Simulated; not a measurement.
The Es⁻ ion in the configuration [Rn] 5f12 7s2 (high spin). It sits in a hard spherical wall of radius 2 bohr. Level of theory: scalar-relativistic Kohn-Sham, r2SCAN, spin-polarised, spherical densities, finite nucleus. Computed with the in-house radial solver.

Wanted: the radial spin density.

The curve integrates to 2 unpaired electrons, held by 5f (+2). Its largest value, 2.37 electrons/bohr, lies near r = 0.90 bohr. Regions of the opposite sign are negligible.

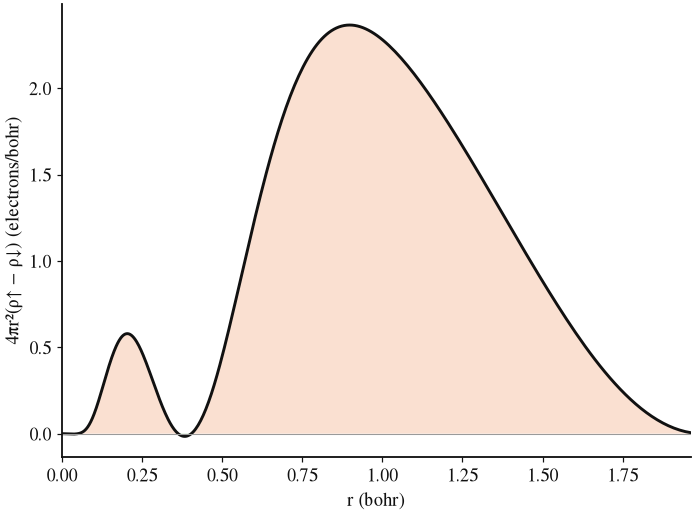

Cost: the run behind this took 0.23 s of wall time on one thread (processor not recorded).
